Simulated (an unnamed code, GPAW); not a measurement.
# A 8-layer slab of Ag(100): converging a work function

Wanted: a convergence study on the slab a 8-layer slab of Ag(100).

Main program and level: GPAW 26.7.0 and the unnamed code; unnamed-code plane waves; slab in vacuum with a dipole correction, relaxation, in the first sound run; inputs show where later runs differ.

### 1. Starting point

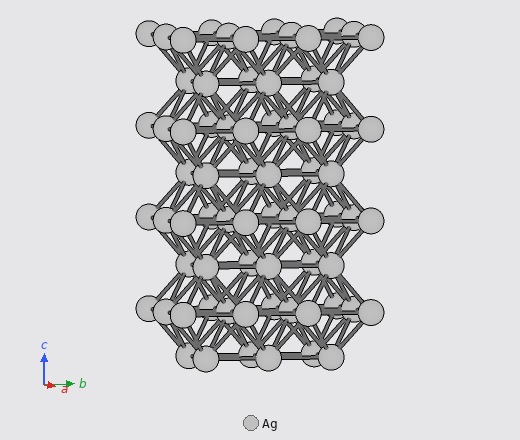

The cell as given, from the side, with the c axis up (silver light grey). 2×3×1 cells are drawn. Some periodic images of atoms are drawn too.

The cell holds 8 atoms: 8 Ag. Cell: a = 2.892 Å, b = 2.892 Å, c = 30.315 Å, α = 90.0°, β = 90.0°, γ = 90.0°. Vacuum lies along c.

### 2. Relaxing the atoms

The atoms are relaxed first, since the surface dipole, and with it the work function, follows the positions of the outer layers. The lowest 4 atoms are held at bulk positions and keep their forces.

input.yaml

```yaml
crystal:
  lattice:
    - [2.8920667351, 0.0, 0.0]
    - [0.0, 2.8920667351, 0.0]
    - [0.0, 0.0, 30.315]
  atoms:
    - { symbol: Ag, position: [0.5, 0.5, 0.2638957612] }
    - { symbol: Ag, position: [0.0, 0.0, 0.3313541151] }
    - { symbol: Ag, position: [0.5, 0.5, 0.3988124691] }
    - { symbol: Ag, position: [0.0, 0.0, 0.466270823] }
    - { symbol: Ag, position: [0.5, 0.5, 0.533729177] }
    - { symbol: Ag, position: [0.0, 0.0, 0.6011875309] }
    - { symbol: Ag, position: [0.5, 0.5, 0.6686458849] }
    - { symbol: Ag, position: [0.0, 0.0, 0.7361042388] }
kpoints:
  mp_grid: { grid: [11, 11, 1] }
hamiltonian:
  xc: pbe
scf:
  occupations: { method: fermi_dirac, width: 0.1 }
efield:
  axis: 3
  dipole_correction: true
  ramp_width: 0.05
relax:
  f_tol: 0.02
  max_steps: 60
  constraints: [{ sites: [0, 1, 2, 3] }]
output:
  write_potential: true
  write_density: true
  volumetric_format: npy
```

On the command line:

```
$ dft run input.yaml --threads 4 --pin off --max-ram 8192MiB --backend cpu --events-out ev --progress --plain --runs-dir out
```

Numbers of over 12 decimals in the logs are rounded to 6 here.

Output:

```text
Engine: dft, x86_64-unknown-linux-gnu
Pseudopotentials: kind: paw
Pseudopotential: Ag, paw, valence charge 19, recommended cutoff 420 eV (normal), Ag.paw
Functional definition: PBE
  parameter kappa = 0.804
  parameter beta = 0.066725
  exchange = pbe_x(kappa = kappa, mu = beta*pi^2/3)
  correlation = pbe_c(beta = beta)
Crystal: 8 atoms, lattice volume = 253.556 Å³
Basis set: ecut = 420 eV, 4929 PW (Γ), exchange–correlation on 40×40×432 points (8 copies of the dense FFT grid, shifted against one another)
Bands: 92, of which v1, the nominal top of the filled ones, is band 76 counted from 1 (75 counted from 0)
Symmetry: 8 space group operations
k-points: 21 of 121
Non-local potential: Ag, projectors of the file, l = 0: 3, l = 1: 2, l = 2: 2, l = 3: 1
PAW form: soft (Blöchl's): semilocal exchange-correlation on the pseudo side does not see the compensation charge
PAW one-centre angular grid: Ag, 590 points (default); XC on 64 Gauss nodes
Initial density: superposition of atomic densities (neutral atoms: chi_scale 0, normalization atom), corrected by the library's trained network
Initial wavefunctions: pseudopotential atomic-orbital guess
Functional: x = pbe(κ = 0.804, μ = 0.219515), c = pbe(β = 0.066725)
SCF iter   1: F=—  HF=-60723.578935 eV  |F-HF|=—  |Δ(HF+E_count)|=         —  Δρ=1.70e-3  dr2=3.05e-1  ethr=1.77e-3  p=0.000 e·Å  D=1.65e-13 V/Å  ΔV_dip=-0.00 eV  dr2_dipole=9.78e-9  V_vac-E_F(+/−)=4.09/4.09 eV  ⟨swp⟩=6.1  Hψ=7272  notcnv=0  defer=77
efield: sawtooth ramp at fractional position 0.9750 (placed from the atoms, in the widest stretch of the axis that holds none; the zero of the levels goes with the place), width 0.0500; the density the first Hamiltonian is built on has a dipole p = 0.000 e·Å; the dipole correction subtracts the counter field D = 1.65e-13 V/Å, which shifts the + side's vacuum level by -0.00 eV against the − side's; the planar-averaged density in the ramp window peaks in size at 6.0e-6 e/Å³
preconditioner: auto → LDOS  [metal: Δε(μ)=0.014 eV  Ē_g=9.788 eV  σ=0.100 eV  W_gap=0.03  n_scr=76 (ndim 8)  ℏωp=21.9 eV  f_vac=0.432  D(μ)=1.82/eV (n_scr^D=10)  β→1.0]
SCF iter   2: F=—  HF=-60723.570835 eV  |F-HF|=—  |Δ(HF+E_count)|=   8.10e-3  Δρ=8.72e-4  dr2=1.08e-2  ethr=2.01e-4  p=0.000 e·Å  D=4.30e-6 V/Å  ΔV_dip=-0.00 eV  dr2_dipole=5.25e-9  V_vac-E_F(+/−)=4.30/4.30 eV  ⟨swp⟩=1.6  Hψ=2375  notcnv=0  defer=120
SCF iter   3: F=—  HF=-60723.570650 eV  |F-HF|=—  |Δ(HF+E_count)|=   1.86e-4  Δρ=4.78e-4  dr2=7.78e-4  ethr=7.08e-6  p=0.000 e·Å  D=2.37e-6 V/Å  ΔV_dip=-0.00 eV  dr2_dipole=1.03e-9  V_vac-E_F(+/−)=4.29/4.29 eV  ⟨swp⟩=2.3  Hψ=2875  notcnv=0  defer=120
SCF iter   4: F=—  HF=-60723.570527 eV  |F-HF|=—  |Δ(HF+E_count)|=   1.23e-4  Δρ=1.68e-4  dr2=7.62e-5  ethr=5.12e-7  p=0.000 e·Å  D=1.68e-6 V/Å  ΔV_dip=-0.00 eV  dr2_dipole=1.03e-10  V_vac-E_F(+/−)=4.29/4.29 eV  ⟨swp⟩=3.0  Hψ=3644  notcnv=0  defer=120
iter 5 did not close the SCF: its close was put off for the readings that it lacked (scf_convergence_deferred on its scf_iter line)
SCF iter   5: F=-60723.570508 eV  HF=-60723.570510 eV  |F-HF|=1.46e-6  |Δ(HF+E_count)|=   1.68e-5  Δρ=2.56e-5  dr2=2.57e-6  ethr=5.02e-8  p=0.000 e·Å  D=9.74e-7 V/Å  ΔV_dip=-0.00 eV  dr2_dipole=1.85e-10  V_vac-E_F(+/−)=4.30/4.30 eV  ⟨swp⟩=2.1  Hψ=2674  notcnv=0  defer=120
SCF iter   6: F=-60723.570509 eV  HF=-60723.570510 eV  |F-HF|=1.60e-7  |Δ(HF+E_count)|=   2.77e-7  Δρ=8.44e-6  dr2=3.59e-7  ethr=1.69e-9  p=0.000 e·Å  D=4.58e-7 V/Å  ΔV_dip=-0.00 eV  dr2_dipole=5.82e-11  V_vac-E_F(+/−)=4.30/4.30 eV  ⟨swp⟩=8.6  Hψ=14582  notcnv=0
SCF 1 converged in 6 iterations: F = -60723.570509 eV  dr2 = 3.59e-7
  greatest PAW one-centre occupation: 1.000 electrons in one spin orbital (limit 2), on the Ag atom at site 4 (counted from 0), in its partial waves of l = 0
relax step   1: F+E_penalty+E_count = -60723.57050945 eV  Δ(F+E_penalty+E_count) = +0.000e0 eV  max|allowed force component| = 1.476e-1 eV/Å  Δτ_max = 0.0000 Å  (6 SCF iters, dr2 threshold 1.00e-5 eV, accepted)
Initial density: handed on by an earlier stage of this run
Initial wavefunctions: those handed on with the density
iter 1 solved again at ethr=5.08e-5 eV; its pass at ethr=3.10e-3 eV (dr2=7.72e-2 eV) is discarded
SCF iter   1: F=—  HF=-60723.622578 eV  |F-HF|=—  |Δ(HF+E_count)|=         —  Δρ=5.10e-3  dr2=7.29e-2  ethr=5.08e-5  p=0.000 e·Å  D=3.28e-7 V/Å  ΔV_dip=-0.00 eV  dr2_dipole=6.60e-4  V_vac-E_F(+/−)=4.32/4.32 eV  ⟨swp⟩=2.0  Hψ=7567  notcnv=0  defer=136
efield: sawtooth ramp at fractional position 0.9750 (handed on by an earlier solve), width 0.0500; the density the first Hamiltonian is built on has a dipole p = 0.000 e·Å; the dipole correction subtracts the counter field D = 3.28e-7 V/Å, which shifts the + side's vacuum level by -0.00 eV against the − side's; the planar-averaged density in the ramp window peaks in size at 1.2e-6 e/Å³
preconditioner: auto → LDOS  [metal: Δε(μ)=0.059 eV  Ē_g=9.770 eV  σ=0.100 eV  W_gap=0.14  n_scr=76 (ndim 8)  ℏωp=21.9 eV  f_vac=0.426  D(μ)=1.82/eV (n_scr^D=10)  β→1.0]
SCF iter   2: F=—  HF=-60723.615429 eV  |F-HF|=—  |Δ(HF+E_count)|=   7.15e-3  Δρ=4.23e-3  dr2=8.26e-2  ethr=4.80e-5  p=0.004 e·Å  D=2.83e-3 V/Å  ΔV_dip=-0.09 eV  dr2_dipole=1.68e-2  V_vac-E_F(+/−)=4.22/4.31 eV  ⟨swp⟩=2.0  Hψ=3371  notcnv=0  defer=136
SCF iter   3: F=—  HF=-60723.599039 eV  |F-HF|=—  |Δ(HF+E_count)|=   1.64e-2  Δρ=7.19e-4  dr2=2.33e-3  ethr=4.80e-5  p=0.000 e·Å  D=4.96e-5 V/Å  ΔV_dip=-0.00 eV  dr2_dipole=7.36e-4  V_vac-E_F(+/−)=4.30/4.30 eV  ⟨swp⟩=2.1  Hψ=2852  notcnv=0  defer=136
SCF iter   4: F=—  HF=-60723.599266 eV  |F-HF|=—  |Δ(HF+E_count)|=   2.27e-4  Δρ=8.75e-4  dr2=1.78e-3  ethr=1.53e-6  p=0.001 e·Å  D=3.99e-4 V/Å  ΔV_dip=-0.01 eV  dr2_dipole=2.79e-5  V_vac-E_F(+/−)=4.29/4.30 eV  ⟨swp⟩=2.4  Hψ=3632  notcnv=0  defer=136
SCF iter   5: F=—  HF=-60723.598776 eV  |F-HF|=—  |Δ(HF+E_count)|=   4.90e-4  Δρ=3.40e-5  dr2=4.59e-6  ethr=1.17e-6  p=0.000 e·Å  D=3.35e-5 V/Å  ΔV_dip=-0.00 eV  dr2_dipole=1.56e-6  V_vac-E_F(+/−)=4.30/4.30 eV  ⟨swp⟩=2.0  Hψ=3250  notcnv=0  defer=136
SCF iter   6: F=—  HF=-60723.598744 eV  |F-HF|=—  |Δ(HF+E_count)|=   3.13e-5  Δρ=1.20e-5  dr2=4.03e-7  ethr=8.96e-10  p=0.000 e·Å  D=5.64e-5 V/Å  ΔV_dip=-0.00 eV  dr2_dipole=1.29e-8  V_vac-E_F(+/−)=4.30/4.30 eV  ⟨swp⟩=11.1  Hψ=14459  notcnv=0
SCF iter   7: F=-60723.598745 eV  HF=-60723.598745 eV  |F-HF|=1.47e-8  |Δ(HF+E_count)|=   2.77e-7  Δρ=4.69e-6  dr2=6.57e-8  ethr=2.65e-10  p=0.000 e·Å  D=7.83e-5 V/Å  ΔV_dip=-0.00 eV  dr2_dipole=1.43e-11  V_vac-E_F(+/−)=4.30/4.30 eV  ⟨swp⟩=8.0  Hψ=13290  notcnv=0
SCF 2 converged in 7 iterations: F = -60723.598745 eV  dr2 = 6.57e-8
  greatest PAW one-centre occupation: 1.000 electrons in one spin orbital (limit 2), on the Ag atom at site 2 (counted from 0), in its partial waves of l = 0
relax step   2: F+E_penalty+E_count = -60723.59874462 eV  Δ(F+E_penalty+E_count) = -2.824e-2 eV  max|allowed force component| = 4.833e-2 eV/Å  Δτ_max = 0.1942 Å  (7 SCF iters, dr2 threshold 1.36e-6 eV, accepted)
SCF iter   1: F=—  HF=-60723.605966 eV  |F-HF|=—  |Δ(HF+E_count)|=         —  Δρ=2.14e-3  dr2=1.28e-2  ethr=8.13e-5  p=0.000 e·Å  D=7.82e-5 V/Å  ΔV_dip=-0.00 eV  dr2_dipole=7.65e-5  V_vac-E_F(+/−)=4.31/4.31 eV  ⟨swp⟩=5.0  Hψ=4552  notcnv=0  defer=130
efield: sawtooth ramp at fractional position 0.9750 (handed on by an earlier solve), width 0.0500; the density the first Hamiltonian is built on has a dipole p = 0.000 e·Å; the dipole correction subtracts the counter field D = 7.82e-5 V/Å, which shifts the + side's vacuum level by -0.00 eV against the − side's; the planar-averaged density in the ramp window peaks in size at 2.2e-6 e/Å³
preconditioner: auto → LDOS  [metal: Δε(μ)=0.088 eV  Ē_g=9.745 eV  σ=0.100 eV  W_gap=0.22  n_scr=76 (ndim 8)  ℏωp=21.9 eV  f_vac=0.424  D(μ)=1.81/eV (n_scr^D=10)  β→1.0]
SCF iter   2: F=—  HF=-60723.604561 eV  |F-HF|=—  |Δ(HF+E_count)|=   1.41e-3  Δρ=1.82e-3  dr2=1.59e-2  ethr=8.42e-6  p=0.002 e·Å  D=1.15e-3 V/Å  ΔV_dip=-0.04 eV  dr2_dipole=4.67e-3  V_vac-E_F(+/−)=4.27/4.31 eV  ⟨swp⟩=2.2  Hψ=3700  notcnv=0  defer=132
SCF iter   3: F=—  HF=-60723.601645 eV  |F-HF|=—  |Δ(HF+E_count)|=   2.92e-3  Δρ=3.12e-4  dr2=6.90e-4  ethr=8.42e-6  p=0.000 e·Å  D=4.83e-5 V/Å  ΔV_dip=-0.00 eV  dr2_dipole=3.59e-4  V_vac-E_F(+/−)=4.31/4.31 eV  ⟨swp⟩=2.0  Hψ=2823  notcnv=0  defer=132
SCF iter   4: F=—  HF=-60723.601683 eV  |F-HF|=—  |Δ(HF+E_count)|=   3.80e-5  Δρ=3.90e-4  dr2=3.59e-4  ethr=4.54e-7  p=0.000 e·Å  D=2.00e-4 V/Å  ΔV_dip=-0.01 eV  dr2_dipole=1.53e-5  V_vac-E_F(+/−)=4.30/4.31 eV  ⟨swp⟩=2.8  Hψ=3470  notcnv=0  defer=132
SCF iter   5: F=—  HF=-60723.601593 eV  |F-HF|=—  |Δ(HF+E_count)|=   9.00e-5  Δρ=2.88e-5  dr2=1.90e-6  ethr=2.36e-7  p=-0.000 e·Å  D=-1.28e-5 V/Å  ΔV_dip=0.00 eV  dr2_dipole=5.08e-8  V_vac-E_F(+/−)=4.31/4.31 eV  ⟨swp⟩=2.0  Hψ=3249  notcnv=0  defer=132
SCF iter   6: F=—  HF=-60723.601596 eV  |F-HF|=—  |Δ(HF+E_count)|=   2.80e-6  Δρ=6.18e-6  dr2=1.25e-7  ethr=1.25e-9  p=0.000 e·Å  D=2.45e-6 V/Å  ΔV_dip=-0.00 eV  dr2_dipole=1.69e-8  V_vac-E_F(+/−)=4.31/4.31 eV  ⟨swp⟩=2.9  Hψ=3805  notcnv=0  defer=132
SCF iter   7: F=-60723.601596 eV  HF=-60723.601596 eV  |F-HF|=1.50e-8  |Δ(HF+E_count)|=   9.39e-8  Δρ=2.40e-6  dr2=1.82e-8  ethr=6.58e-11  p=0.000 e·Å  D=1.30e-5 V/Å  ΔV_dip=-0.00 eV  dr2_dipole=7.99e-10  V_vac-E_F(+/−)=4.31/4.31 eV  ⟨swp⟩=9.3  Hψ=12295  notcnv=0
SCF 3 converged in 7 iterations: F = -60723.601596 eV  dr2 = 1.82e-8
relax step   3: F+E_penalty+E_count = -60723.60159583 eV  Δ(F+E_penalty+E_count) = -2.851e-3 eV  max|allowed force component| = 7.647e-3 eV/Å  Δτ_max = 0.0714 Å  (7 SCF iters, accepted)
NSCF: frozen V_eff on 21 k-points
the band table was solved once a step of the walk had ended and its energy, with any forces and stress, was formed, with the checks that follow a solve (9943 applications of the Hamiltonian). They found nothing against the state; the energy, forces and stress were not computed again (output.eigenvalues in the input reference)
WARN: The output density's exchange-correlation potential varies sharply where the density is thin. Do not read a vacuum level from v_tot or v_xc, or from such a field of the output density. On a cell that repeats whose density bears no net charge and no dipole along the vacuum's axis use v_es (v_loc + v_h of the components); under efield.dipole_correction with no amplitude use v_es + v_field, which holds any externa [...]
SCF converged after 7 iterations
Free energy (F): -60723.601596 eV
Harris-Foulkes:  -60723.601596 eV  (|F-HF|=1.50e-8)
Internal energy: -60723.541068 eV  (E = F + TS)
E sigma→0 (E₀):  -60723.571332 eV
Entropy (-TS):   -0.060528 eV (-7.566 meV/atom)
Fermi energy:    7.387405 eV
Dipole field:    D = -0.000021 V/Å  (p = -0.000029 e·Å, saw-weighted, corrected)
Work function:   Φ+ = 4.3058 eV   Φ− = 4.3051 eV
Levels:          The Fermi level and band energies are counted from a zero that moves with the ramp; work functions are not
--- Per-component energies (eV) ---
  E_band       = -3375.584923
  E_kinetic    = 4217.565648
  E_local      = -275961.892255  (includes V_loc(G=0)·N_el)
  E_nonlocal   = 641.072660
  E_hartree    = 136449.327678
  E_xc         = -1477.154279
  E_vxc        = -1876.607010  (∫ρ·V_xc dr)
  E_paw        = -31217.362172  (= ΣΔE_a)
  E_vpaw       = -3294.374427  (= ΣTr[D̂ρ^β])
  E_aug_tail   = 0.002604  (compensation charges beyond the density's cutoff)
  E_efield     = 0.000000  (sawtooth field / dipole correction)
  E_vefield    = 0.000296  (∫n·V_field dr)
  E_ewald      = 106624.899048
  E_smearing   = -0.060528  (= −TS)
  E_closure    = 0.000000  (closes the sum)
  Σ components = -60723.601596   (vs F -60723.601596, Δ=0.00e0)
--- Forces (eV/Å), atoms counted from 1 ---
  atom   1  Ag     0.00000000     0.00000000    -0.10591471
  atom   2  Ag    -0.00000000     0.00000000    -0.14528491
  atom   3  Ag     0.00000000     0.00000000     0.00182952
  atom   4  Ag    -0.00000000     0.00000000     0.25349433
  atom   5  Ag     0.00000000     0.00000000    -0.00281400
  atom   6  Ag     0.00000000     0.00000000    -0.00764711
  atom   7  Ag     0.00000000     0.00000000    -0.00098283
  atom   8  Ag     0.00000000     0.00000000     0.00733331
  max |Σ_I F_I| component: 1.36e-5 eV/Å
--- Band table (eV; the first three rows and the last of 21) ---
  k-point 0: bands = [... 72 lower, 4.4127, 4.4127, 4.4248, 4.5381, 4.5381, 5.3073, 6.7191, 8.0611, ... 12 higher]
  k-point 1: bands = [... 72 lower, 4.3444, 4.3624, 4.4703, 4.5337, 4.5910, 5.6775, 7.0426, 8.3651, ... 12 higher]
  k-point 2: bands = [... 72 lower, 4.2932, 4.4013, 4.4771, 4.4846, 5.1625, 6.3842, 7.7821, 9.1350, ... 12 higher]
  k-point 20: bands = [... 72 lower, 8.7710, 9.4632, 9.5641, 10.2817, 10.4400, 11.3361, 11.5013, 12.5302, ... 12 higher]
--- Relaxed structure (3 steps of the walk, 3 accepted, 0 SCFs on fresh bases) ---
  F+E_penalty+E_count = -60723.60159583 eV   max|allowed force component| = 7.647e-3 eV/Å
  atoms:
    - { symbol: Ag, position: [0.5, 0.5, 0.2638957612] }
    - { symbol: Ag, position: [0.0, 0.0, 0.331354] }
    - { symbol: Ag, position: [0.5, 0.5, 0.3988124691] }
    - { symbol: Ag, position: [0.0, 0.0, 0.466271] }
    - { symbol: Ag, position: [0.5, 0.5, 0.536469] }
    - { symbol: Ag, position: [0, 0.0, 0.606583] }
    - { symbol: Ag, position: [0.5, 0.5, 0.676486] }
    - { symbol: Ag, position: [0, 0.0, 0.744866] }
```

The job ended after 25 s (4 threads of Intel Xeon at 2.60GHz (Ice Lake), shared host; peak memory 0.98 GiB; 97 s of CPU time).

Relaxation path:

```tsv
step	energy less that of the first step (eV)	largest force component (eV/Å)
1	0.0000	0.1476
2	-0.0282	0.0483
3	-0.0311	0.0076
```

The run keeps the 8 symmetry operations that it works with, so distortions that break them were not tested.

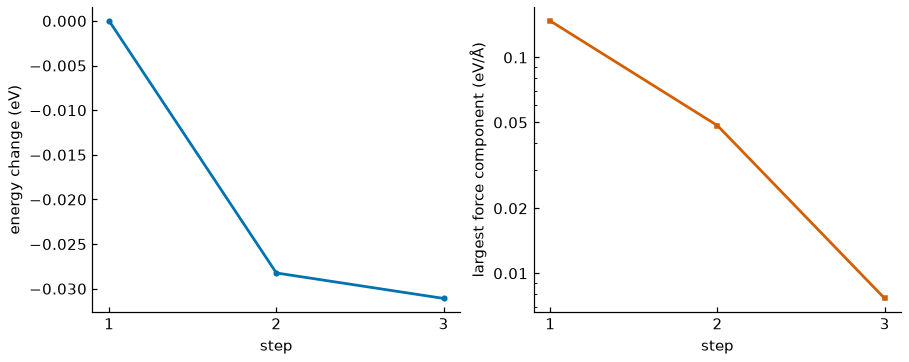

Energy and largest force along the relaxation.

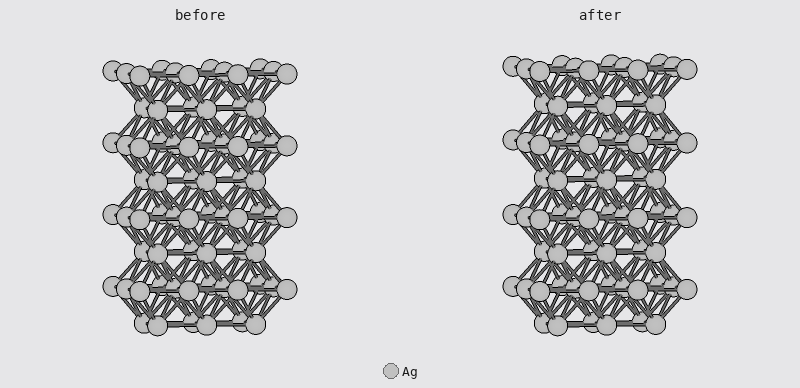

The structure before and after the relaxation, drawn at the same scale.

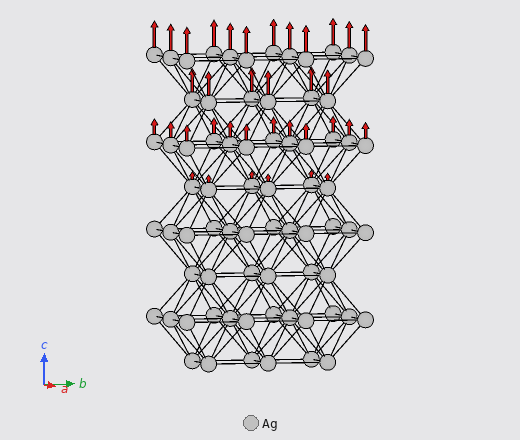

Displacements in the relaxation, exaggerated; the longest in the cell stands for 0.27 Å. 2×3×1 cells are drawn. Some periodic images of atoms are drawn too.

The atoms that moved most (Å):

```tsv
atom	dx	dy	dz	length
Ag8	0.000	0.000	0.266	0.266
Ag7	0.000	0.000	0.238	0.238
Ag6	0.000	0.000	0.164	0.164
Ag5	0.000	0.000	0.083	0.083
```

The relaxed structure:

```
Ag
1.0
     2.89207    0.00000    0.00000
     0.00000    2.89207    0.00000
     0.00000    0.00000   30.31500
Ag
8
Direct
  0.50000 0.50000 0.26390
  0.00000 0.00000 0.33135
  0.50000 0.50000 0.39881
  0.00000 0.00000 0.46627
  0.50000 0.50000 0.53647
  0.00000 0.00000 0.60658
  0.50000 0.50000 0.67649
  0.00000 0.00000 0.74487
```

Numbers from this step:

- free energy: -60723.6016 eV
- smearing term TS: 0.06053 eV
- symmetry operations: 8
- upper work function: 4.306 eV
- lower work function: 4.305 eV
- dipole along the normal: -2.91e-5 e·Å
- dipole field: -2.08e-5 V/Å
- vacuum level above: 11.69 eV
- vacuum level below: 11.69 eV

The electrostatic potential energy of an electron (with the applied field's), less the Fermi level, planar mean oscillates, so the rows of the table below give means over windows of 2.11 Å about each position, cut where the curve ends. Its maxima inside the range that stand out by 2 % of the span (Å: eV): 9.0: -0.927, 11.1: -0.985, 13.1: -1.10, 15.2: -0.337, 17.3: -0.401, 19.5: -0.429, 21.6: -0.757. Its minima: 8.0: -10.2, 10.1: -10.4, 12.1: -10.5, 14.2: -10.4, 16.3: -10.4, 18.4: -10.4, 20.5: -10.4, 22.6: -10.2.

Electrostatic potential energy of an electron (with the applied field's), less the Fermi level, planar mean against z; means over each step:

```tsv
z (Å)	electrostatic potential energy of an electron (with the applied field's), less the Fermi level, planar mean (eV)
1.05	4.31
3.17	4.31
5.28	4.20
7.39	-3.60
9.50	-6.06
11.61	-6.08
13.72	-6.03
15.83	-5.67
17.94	-5.67
20.05	-5.71
22.16	-5.71
24.27	2.75
26.38	4.30
28.49	4.31
```

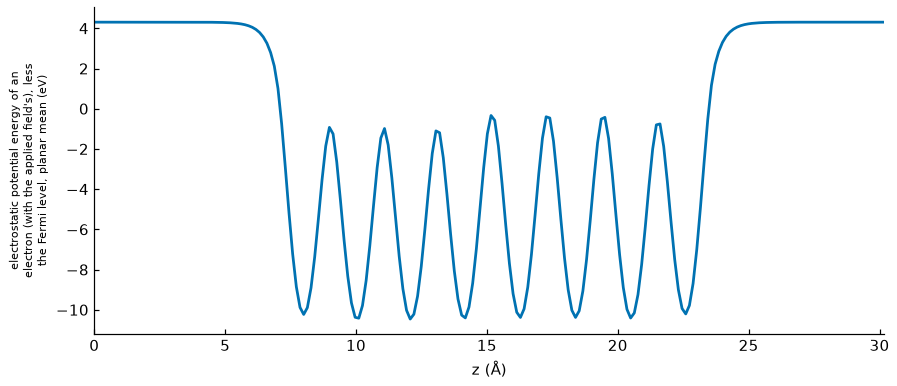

Electrostatic potential energy of an electron (with the applied field's), less the Fermi level, planar mean against z.

The valence density, planar mean oscillates, so the rows of the table below give means over windows of 2.11 Å about each position, cut where the curve ends. Its maxima inside the range that stand out by 2 % of the span (Å: e/Å³): 8.0: 2.28, 10.1: 2.25, 12.1: 2.28, 14.2: 2.27, 16.3: 2.28, 18.4: 2.28, 20.5: 2.28, 22.6: 2.27. Its minima: 9.0: 0.267, 11.1: 0.266, 13.1: 0.271, 15.2: 0.235, 17.3: 0.239, 19.5: 0.241, 21.5: 0.260.

The valence density, planar mean by z; means over each step:

```tsv
z (Å)	valence density, planar mean (e/Å³)
3.17	1.9e-5
5.28	0.00358
7.39	0.919
9.50	1.11
11.61	1.10
13.72	1.10
15.83	1.07
17.94	1.07
20.05	1.07
22.16	1.08
24.27	0.0790
26.38	2.5e-4
28.49	0
```

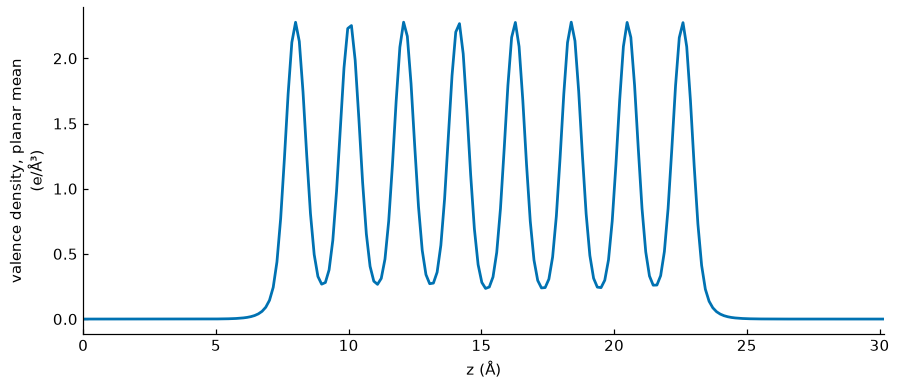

Valence density, planar mean, plotted against z.

The relaxation lowered the energy of the cell by 0.0311 eV.

(Continued in part 2 of 3.)

[Logs are printed without paths, hosts, clocks, repeated set-up lines and the standing remarks that a program may print on its own settings, such as how far it seeks lower states.]

[Hosts, paths, dates, database ids (printed as entryN), source tags and the programs' standing remarks are cut or masked in the printed files.]
